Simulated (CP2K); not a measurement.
# C 1s spectrum of dimethyl disulfide

The C K edge of one free molecule of dimethyl disulfide (C₂H₆S₂), computed by linear-response time-dependent DFT in CP2K (PBE with 45 % exact exchange, aug-cc-pVDZ basis) at a relaxed geometry; the core level is corrected by the GW2X method. Each line is drawn as a Gaussian of 0.6 eV full width. The dashed line marks the ionisation threshold.

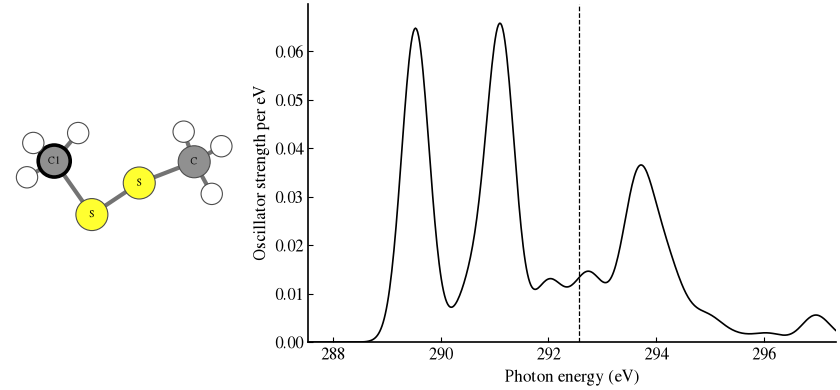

The first maximum lies at 289.5 eV, 3.0 eV below the threshold at 292.6 eV. C1 stands for two atoms with the same bonds; the curves are for one atom. C 1s lines computed in this way lie anywhere from about right to 2.5 eV too high, depending on the molecule; vibrations are left out. Past the threshold the finite basis replaces the continuum by separate lines, which shouldn't be read one by one.

Run time: 14 s on 4 threads of Arm Neoverse V2, shared host (CP2K, core-level spectrum, PBEh(45%), all-electron, C2H6S2, 10 atoms, basis aug-cc-pVDZ).
